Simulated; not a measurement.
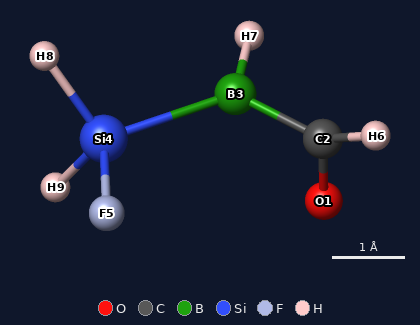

The starting structure (ball-and-stick view, seen at a tilt; atoms are numbered from 1 in the order of the input). Bond lengths as drawn: B–C 1.52 Å, B–H 1.20 Å, B–Si 2.00 Å, C–H 1.10 Å, C–O 1.23 Å, F–Si 1.61 Å and H–Si 1.49 Å.

## Run report: CH$_{4}$BFOSi, geometry relaxation

CH$_{4}$BFOSi, SMILES O=CB[SiH2]F, computed with r2SCAN/def2-SVP, RKS.

The geometry comes from this level: PBE0-D4/def2-TZVP. Figures and captions count atoms from 1; the log counts them from 0 in places.

**Output**
```
The last accepted step is kept in runs//last_step.txt (removed where the run ends without a failure and the disk answers)
Functional definition: r2SCAN
  name "r2SCAN"
  parameter k0 = 0.174
  parameter k1 = 0.065
  parameter a1 = 4.9479
  exchange = r2scan_x(k0 = k0, k1 = k1, a1 = a1)
  correlation = r2scan_c
1031 factors; their error is unknown
mean field evaluation 1: about -14405.0209 eV, gradient 4.1e1 eV
mean field evaluation 2: about -14396.9158 eV, gradient 7.7e1 eV
mean field evaluation 4: about -14408.2336 eV, gradient 5.1e0 eV
mean field evaluation 8: about -14408.2240 eV, gradient 1.6e-1 eV
mean field evaluation 16: about -14408.2241 eV, gradient 4.0e-5 eV
mean field -14408.22405699 eV, -529.4924678494 hartree, gradient 4.0e-5 eV, S^2 0.000000; 0 other end points of the search recorded, 0 dependent functions left out
the calculation of the forces begins
reference -14408.22406655 eV, -529.4924682008 hartree; 23, 23 occupied and 71, 71 virtual orbitals, 1031 factors
relax step   1: F+E_penalty+E_count = -14408.22405699 eV  Δ(F+E_penalty+E_count) = +0.000e0 eV  max|allowed force component| = 7.659e-1 eV/Å  Δτ_max = 0.0000 Å  (27 SCF iters, accepted)
these checks for a lower state are left out or cut short: starts, cluster_reference, orbital_swaps, neighbouring_geometries, increment
1031 factors; their error is unknown
mean field -14408.24160264 eV, -529.4931126401 hartree, gradient 1.2e-5 eV, S^2 0.000000; 0 other end points of the search recorded, 0 dependent functions left out
the calculation of the forces begins
reference -14408.24161220 eV, -529.4931129914 hartree; 23, 23 occupied and 71, 71 virtual orbitals, 1031 factors
relax step   2: F+E_penalty+E_count = -14408.24160264 eV  Δ(F+E_penalty+E_count) = -1.755e-2 eV  max|allowed force component| = 4.299e-1 eV/Å  Δτ_max = 0.0167 Å  (32 SCF iters, accepted)
these checks for a lower state are left out or cut short: starts, cluster_reference, orbital_swaps, neighbouring_geometries, increment
1031 factors; their error is unknown
mean field -14408.24671858 eV, -529.4933006472 hartree, gradient 1.2e-5 eV, S^2 0.000000; 0 other end points of the search recorded, 0 dependent functions left out
the calculation of the forces begins
reference -14408.24672813 eV, -529.4933009984 hartree; 23, 23 occupied and 71, 71 virtual orbitals, 1031 factors
relax step   3: F+E_penalty+E_count = -14408.24671858 eV  Δ(F+E_penalty+E_count) = -5.116e-3 eV  max|allowed force component| = 6.151e-2 eV/Å  Δτ_max = 0.0116 Å  (32 SCF iters, accepted)
these checks for a lower state are left out or cut short: starts, cluster_reference, orbital_swaps, neighbouring_geometries, increment
1031 factors; their error is unknown
mean field evaluation 32: about -14408.3055 eV, gradient 5.8e-3 eV
mean field -14408.24590195 eV, -529.4932706368 hartree, gradient 1.2e-5 eV, S^2 0.000000; 0 other end points of the search recorded, 0 dependent functions left out
the calculation of the forces begins
reference -14408.24591149 eV, -529.4932709874 hartree; 23, 23 occupied and 71, 71 virtual orbitals, 1031 factors
relax step   4: F+E_penalty+E_count = -14408.24590195 eV  Δ(F+E_penalty+E_count) = +8.166e-4 eV  max|allowed force component| = 1.502e-1 eV/Å  Δτ_max = 0.0138 Å  (31 SCF iters, rejected (line search))
these checks for a lower state are left out or cut short: starts, cluster_reference, orbital_swaps, neighbouring_geometries, increment
1031 factors; their error is unknown
mean field -14408.24711267 eV, -529.4933151300 hartree, gradient 1.2e-5 eV, S^2 0.000000; 0 other end points of the search recorded, 0 dependent functions left out
the calculation of the forces begins
reference -14408.24712222 eV, -529.4933154808 hartree; 23, 23 occupied and 71, 71 virtual orbitals, 1031 factors
relax step   5: F+E_penalty+E_count = -14408.24711267 eV  Δ(F+E_penalty+E_count) = -3.941e-4 eV  max|allowed force component| = 3.090e-2 eV/Å  Δτ_max = 0.0067 Å  (32 SCF iters, accepted)
these checks for a lower state are left out or cut short: starts, cluster_reference, orbital_swaps, neighbouring_geometries, increment
1031 factors; their error is unknown
mean field -14408.24731195 eV, -529.4933224532 hartree, gradient 1.2e-5 eV, S^2 0.000000; 0 other end points of the search recorded, 0 dependent functions left out
the calculation of the forces begins
reference -14408.24732149 eV, -529.4933228038 hartree; 23, 23 occupied and 71, 71 virtual orbitals, 1031 factors
relax step   6: F+E_penalty+E_count = -14408.24731195 eV  Δ(F+E_penalty+E_count) = -1.993e-4 eV  max|allowed force component| = 2.571e-2 eV/Å  Δτ_max = 0.0057 Å  (32 SCF iters, accepted)
these checks for a lower state are left out or cut short: starts, cluster_reference, orbital_swaps, neighbouring_geometries, increment
1031 factors; their error is unknown
mean field -14408.24771457 eV, -529.4933372494 hartree, gradient 1.1e-5 eV, S^2 0.000000; 0 other end points of the search recorded, 0 dependent functions left out
the calculation of the forces begins
reference -14408.24772409 eV, -529.4933375994 hartree; 23, 23 occupied and 71, 71 virtual orbitals, 1031 factors
relax step   7: F+E_penalty+E_count = -14408.24771457 eV  Δ(F+E_penalty+E_count) = -4.026e-4 eV  max|allowed force component| = 1.066e-2 eV/Å  Δτ_max = 0.0203 Å  (31 SCF iters, accepted)
these checks for a lower state are left out or cut short: starts, cluster_reference, orbital_swaps, neighbouring_geometries, increment
1031 factors; their error is unknown
mean field evaluation 64: about -14408.2478 eV, gradient 2.3e-5 eV
mean field -14408.24778231 eV, -529.4933397387 hartree, gradient 2.3e-5 eV, S^2 0.000000; 0 other end points of the search recorded, 0 dependent functions left out
the calculation of the forces begins
reference -14408.24779183 eV, -529.4933400886 hartree; 23, 23 occupied and 71, 71 virtual orbitals, 1031 factors
relax step   8: F+E_penalty+E_count = -14408.24778231 eV  Δ(F+E_penalty+E_count) = -6.774e-5 eV  max|allowed force component| = 1.081e-2 eV/Å  Δτ_max = 0.0068 Å  (25 SCF iters, accepted)
these checks for a lower state are left out or cut short: starts, cluster_reference, orbital_swaps, neighbouring_geometries, increment
1031 factors; their error is unknown
mean field -14408.24786830 eV, -529.4933428987 hartree, gradient 1.2e-5 eV, S^2 0.000000; 0 other end points of the search recorded, 0 dependent functions left out
the calculation of the forces begins
reference -14408.24787782 eV, -529.4933432487 hartree; 23, 23 occupied and 71, 71 virtual orbitals, 1031 factors
relax step   9: F+E_penalty+E_count = -14408.24786830 eV  Δ(F+E_penalty+E_count) = -8.599e-5 eV  max|allowed force component| = 1.213e-2 eV/Å  Δτ_max = 0.0073 Å  (32 SCF iters, accepted)
these checks for a lower state are left out or cut short: starts, cluster_reference, orbital_swaps, neighbouring_geometries, increment
1031 factors; their error is unknown
mean field -14408.24791257 eV, -529.4933445258 hartree, gradient 1.2e-5 eV, S^2 0.000000; 0 other end points of the search recorded, 0 dependent functions left out
the calculation of the forces begins
reference -14408.24792210 eV, -529.4933448759 hartree; 23, 23 occupied and 71, 71 virtual orbitals, 1031 factors
relax step  10: F+E_penalty+E_count = -14408.24791257 eV  Δ(F+E_penalty+E_count) = -4.427e-5 eV  max|allowed force component| = 9.558e-3 eV/Å  Δτ_max = 0.0080 Å  (32 SCF iters, accepted)
1031 factors; their error is unknown
mean field evaluation 96: about -14408.2479 eV, gradient 9.5e-6 eV
```

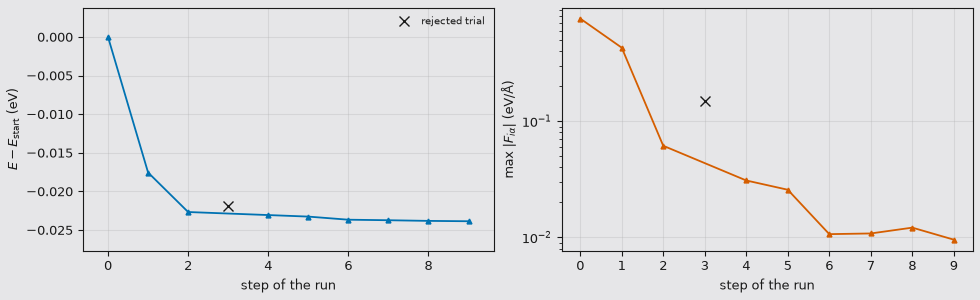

Progress of the relaxation, step by step (the first geometry is step 0 here and step 1 in the log).

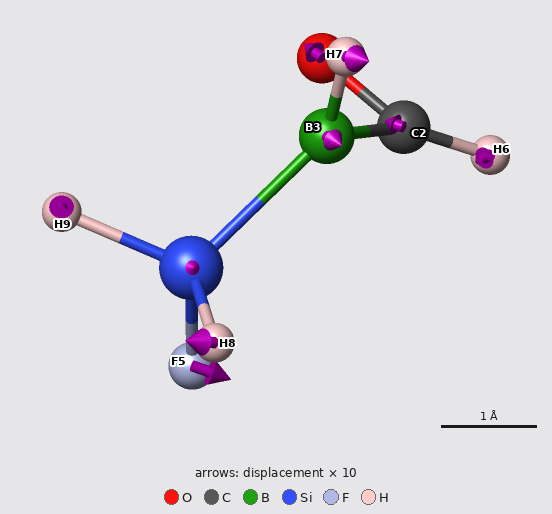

The starting structure with the displacements as pink arrows, magnified 10 times (ball-and-stick view, seen at a tilt). The two geometries are laid on each other by the best rigid fit. The energy falls by 0.024 eV in 9 geometry steps. The largest force component goes from 0.77 to 0.0096 eV/Å. The line search rejected the trial step at point 3 (counted from 0) and went back. The atom that moves furthest after the best rigid fit is F5 (0.045 Å). Largest moves by element: F 0.045 Å, H 0.041 Å, O 0.030 Å, B 0.028 Å, C 0.024 Å, Si 0.012 Å. Among the contacts that change: Si4–F5 1.610 → 1.638 Å, B3–H7 1.195 → 1.208 Å, C2–H6 1.099 → 1.112 Å, C2–B3 1.522 → 1.530 Å. Among the angles that change: O1–C2–B3 90.0° → 92.1°. (Atoms are counted from 1 in the order of the input.)

```
mean field -14408.24791257 eV, -529.4933445258 hartree, gradient 1.3e-5 eV, S^2 0.000000; 1 other end points of the search recorded, 0 dependent functions left out
the calculation of the forces begins
reference -14408.24792210 eV, -529.4933448759 hartree; 23, 23 occupied and 71, 71 virtual orbitals, 1031 factors
Total energy: -14408.24792210 eV, -529.4933448759 hartree
Atom 0 at    -0.810199     0.769086     1.722130 Å, force     0.003444    -0.002726    -0.001852 eV/Å
Atom 1 at    -0.144570     1.427394     0.919194 Å, force     0.000855    -0.003875     0.009558 eV/Å
Atom 2 at     0.651506     0.195754     0.481618 Å, force    -0.006448     0.000986    -0.001692 eV/Å
Atom 3 at    -0.065660    -1.009349    -0.947229 Å, force    -0.001689     0.000006    -0.001312 eV/Å
Atom 4 at    -1.355349    -0.305373    -1.670290 Å, force    -0.002773     0.001159    -0.002694 eV/Å
Atom 5 at    -0.288876     2.520768     0.775066 Å, force     0.001160     0.002675    -0.006364 eV/Å
Atom 6 at     1.647006    -0.075688     1.110149 Å, force     0.002442     0.001418     0.001776 eV/Å
Atom 7 at     0.973812    -1.241775    -1.996933 Å, force     0.001246    -0.000649     0.002722 eV/Å
Atom 8 at    -0.519271    -2.327017    -0.411004 Å, force     0.001763     0.001007    -0.000141 eV/Å
Dipole moment:     0.329760     0.291880     0.033050 e Å
```

**Trajectory as extended XYZ (Å, eV, eV/Å), 10 frames, from step=1 to step=10**
```
9
Properties=species:S:1:pos:R:3:forces:R:3 step=1 energy=-14408.22406
O    -0.7895    0.7804    1.7038   -0.3963  -0.3275   0.4549
C    -0.1283    1.4421    0.9104    0.3161   0.0492  -0.3245
B     0.6281    0.1887    0.4958   -0.1348  -0.0254  -0.2355
Si   -0.0772   -1.0076   -0.9450    0.6796  -0.2872   0.3949
F    -1.3608   -0.3492   -1.6597   -0.7659   0.4209  -0.3947
H    -0.2624    2.5250    0.7785   -0.0531   0.4101  -0.0531
H     1.6087   -0.0849    1.1217    0.2677  -0.0899   0.1630
H     0.9640   -1.2026   -1.9919    0.1140  -0.0235  -0.0696
H    -0.4942   -2.3381   -0.4309   -0.0272  -0.1268   0.0646
9
Properties=species:S:1:pos:R:3:forces:R:3 step=2 energy=-14408.24160
O    -0.7939    0.7755    1.7056   -0.1114  -0.0439   0.1170
C    -0.1297    1.4421    0.9089    0.0580  -0.0225  -0.0681
B     0.6312    0.1876    0.4933   -0.0116  -0.0111  -0.0792
Si   -0.0764   -1.0094   -0.9468    0.4299  -0.1914   0.2462
F    -1.3687   -0.3348   -1.6568   -0.4241   0.2233  -0.2312
H    -0.2699    2.5329    0.7733   -0.0158   0.1076  -0.0074
H     1.6189   -0.0918    1.1240    0.0764  -0.0242   0.0412
H     0.9725   -1.2054   -1.9935    0.0109  -0.0128  -0.0217
H    -0.4956   -2.3429   -0.4253   -0.0122  -0.0250   0.0032
9
Properties=species:S:1:pos:R:3:forces:R:3 step=3 energy=-14408.24672
O    -0.7969    0.7757    1.7101   -0.0178   0.0290  -0.0162
C    -0.1342    1.4411    0.9081    0.0089  -0.0256   0.0615
B     0.6345    0.1882    0.4944    0.0270   0.0004  -0.0392
Si   -0.0711   -1.0108   -0.9455    0.0452  -0.0462   0.0255
F    -1.3736   -0.3248   -1.6601   -0.0299   0.0227  -0.0170
H    -0.2739    2.5358    0.7740   -0.0086  -0.0109  -0.0137
H     1.6273   -0.0899    1.1256   -0.0088   0.0091  -0.0057
H     0.9732   -1.2165   -1.9971   -0.0072   0.0114   0.0039
H    -0.4968   -2.3452   -0.4269   -0.0089   0.0101   0.0008
9
Properties=species:S:1:pos:R:3:forces:R:3 step=4 energy=-14408.24590 accepted=F
O    -0.8020    0.7708    1.7046    0.0430   0.0468   0.0371
C    -0.1279    1.4399    0.9151   -0.1502  -0.0571  -0.0944
B     0.6400    0.1886    0.4934    0.0700   0.0098   0.0174
Si   -0.0699   -1.0117   -0.9428   -0.0274   0.0444  -0.0360
F    -1.3713   -0.3161   -1.6576    0.0416  -0.0279   0.0240
H    -0.2841    2.5309    0.7661    0.0482  -0.0090   0.0417
H     1.6341   -0.0893    1.1229   -0.0162  -0.0126   0.0066
H     0.9733   -1.2161   -1.9954   -0.0088  -0.0072   0.0025
H    -0.5039   -2.3432   -0.4236   -0.0003   0.0129   0.0011
9
Properties=species:S:1:pos:R:3:forces:R:3 step=5 energy=-14408.24711
O    -0.7989    0.7733    1.7089   -0.0054   0.0262   0.0002
C    -0.1336    1.4390    0.9095   -0.0255  -0.0305   0.0209
B     0.6382    0.1884    0.4930    0.0309   0.0022  -0.0186
Si   -0.0695   -1.0117   -0.9443   -0.0099   0.0070  -0.0060
F    -1.3714   -0.3195   -1.6587    0.0146  -0.0063   0.0075
H    -0.2786    2.5324    0.7707    0.0062  -0.0054  -0.0028
H     1.6308   -0.0887    1.1247   -0.0048   0.0042  -0.0011
H     0.9733   -1.2165   -1.9970   -0.0044  -0.0026   0.0016
H    -0.5018   -2.3430   -0.4240   -0.0017   0.0051  -0.0018
9
Properties=species:S:1:pos:R:3:forces:R:3 step=6 energy=-14408.24731
O    -0.7997    0.7718    1.7103   -0.0094   0.0225   0.0033
C    -0.1352    1.4362    0.9095   -0.0164  -0.0226   0.0142
B     0.6412    0.1882    0.4928    0.0257   0.0020  -0.0180
Si   -0.0690   -1.0110   -0.9443   -0.0013   0.0045   0.0017
F    -1.3691   -0.3145   -1.6573    0.0096  -0.0048   0.0037
H    -0.2817    2.5291    0.7672    0.0032  -0.0047   0.0005
H     1.6339   -0.0862    1.1252   -0.0040   0.0019  -0.0028
H     0.9726   -1.2191   -1.9974   -0.0039  -0.0018  -0.0007
H    -0.5046   -2.3408   -0.4233   -0.0035   0.0028  -0.0019
9
Properties=species:S:1:pos:R:3:forces:R:3 step=7 energy=-14408.24771
O    -0.8051    0.7672    1.7155   -0.0065   0.0107   0.0058
C    -0.1416    1.4271    0.9116    0.0006  -0.0096  -0.0058
B     0.6526    0.1897    0.4905    0.0046   0.0035  -0.0068
Si   -0.0652   -1.0094   -0.9434   -0.0069   0.0032  -0.0043
F    -1.3584   -0.2976   -1.6538    0.0041  -0.0034  -0.0004
H    -0.2928    2.5183    0.7586   -0.0004  -0.0026   0.0078
H     1.6462   -0.0765    1.1243    0.0006  -0.0031  -0.0026
H     0.9695   -1.2321   -1.9998    0.0037   0.0013   0.0010
H    -0.5168   -2.3330   -0.4208    0.0003   0.0001   0.0052
9
Properties=species:S:1:pos:R:3:forces:R:3 step=8 energy=-14408.24778
O    -0.8073    0.7665    1.7167   -0.0053   0.0041   0.0035
C    -0.1431    1.4253    0.9127    0.0085  -0.0062   0.0037
B     0.6539    0.1904    0.4879   -0.0071   0.0103  -0.0086
Si   -0.0655   -1.0091   -0.9449    0.0026   0.0079   0.0108
F    -1.3573   -0.2973   -1.6575    0.0040  -0.0056  -0.0024
H    -0.2926    2.5170    0.7615   -0.0016   0.0000   0.0016
H     1.6480   -0.0758    1.1207    0.0015  -0.0036  -0.0017
H     0.9712   -1.2337   -1.9990   -0.0032  -0.0050  -0.0009
H    -0.5189   -2.3295   -0.4154    0.0005  -0.0018  -0.0059
9
Properties=species:S:1:pos:R:3:forces:R:3 step=9 energy=-14408.24787
O    -0.8100    0.7675    1.7187    0.0023  -0.0026   0.0029
C    -0.1439    1.4258    0.9161    0.0002  -0.0047   0.0054
B     0.6538    0.1930    0.4848   -0.0121   0.0117  -0.0068
Si   -0.0657   -1.0086   -0.9460    0.0017  -0.0022   0.0013
F    -1.3564   -0.3005   -1.6640    0.0059  -0.0033   0.0018
H    -0.2911    2.5183    0.7684    0.0026   0.0034  -0.0037
H     1.6487   -0.0751    1.1155    0.0018  -0.0039   0.0009
H     0.9719   -1.2390   -1.9979   -0.0008   0.0005  -0.0002
H    -0.5189   -2.3277   -0.4130   -0.0017   0.0010  -0.0016
9
Properties=species:S:1:pos:R:3:forces:R:3 step=10 energy=-14408.24791
O    -0.8102    0.7691    1.7221    0.0034  -0.0027  -0.0019
C    -0.1446    1.4274    0.9192    0.0009  -0.0039   0.0096
B     0.6515    0.1958    0.4816   -0.0064   0.0010  -0.0017
Si   -0.0657   -1.0093   -0.9472   -0.0017   0.0000  -0.0013
F    -1.3553   -0.3054   -1.6703   -0.0028   0.0012  -0.0027
H    -0.2889    2.5208    0.7751    0.0012   0.0027  -0.0064
H     1.6470   -0.0757    1.1101    0.0024   0.0014   0.0018
H     0.9738   -1.2418   -1.9969    0.0012  -0.0006   0.0027
H    -0.5193   -2.3270   -0.4110    0.0018   0.0010  -0.0001
```

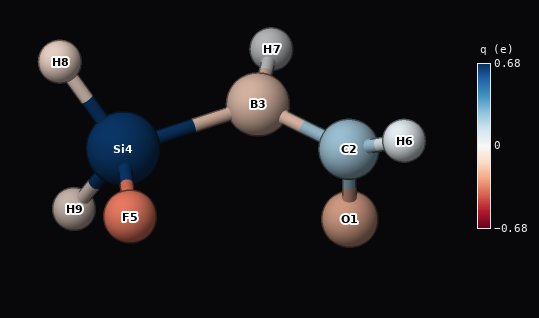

Mulliken charges, as the colour of each atom (ball-and-stick view, seen at a tilt; atoms are numbered from 1 in the order of the input). By element: O −0.23, C +0.22, B −0.16, Si +0.65, F −0.36 and H −0.10 to +0.06 e.

This output came from the following input.

**The input**
```yaml
crystal:
  periodic: [false, false, false]
  atoms:
    - {symbol: O, position_ang: [-0.789500, 0.780400, 1.703800]}
    - {symbol: C, position_ang: [-0.128300, 1.442100, 0.910400]}
    - {symbol: B, position_ang: [0.628100, 0.188700, 0.495800]}
    - {symbol: Si, position_ang: [-0.077200, -1.007600, -0.945000]}
    - {symbol: F, position_ang: [-1.360800, -0.349200, -1.659700]}
    - {symbol: H, position_ang: [-0.262400, 2.525000, 0.778500]}
    - {symbol: H, position_ang: [1.608700, -0.084900, 1.121700]}
    - {symbol: H, position_ang: [0.964000, -1.202600, -1.991900]}
    - {symbol: H, position_ang: [-0.494200, -2.338100, -0.430900]}
basis:
  gaussian:
    orbitals: def2-SVP
hamiltonian:
  xc: {name: r2SCAN}
relax: {}
```

Run as:
```bash
dft run molecule.yaml --threads 1 --pin off --max-ram 3480MiB --events-out events.jsonl --progress --plain --runs-dir runs
```

**Results in brief**

- outcome: converged
- total energy: −529.493345 hartree
- basis functions: 94
- largest force: 0.010 eV/Å
- SCF solution under orbital rotations: stable
- dipole moment: 2.12 D
- hardware: 1 thread of Arm Neoverse V2, 24 GiB of memory available, shared host
- wall time: 56 s
- peak memory: 0.19 GiB
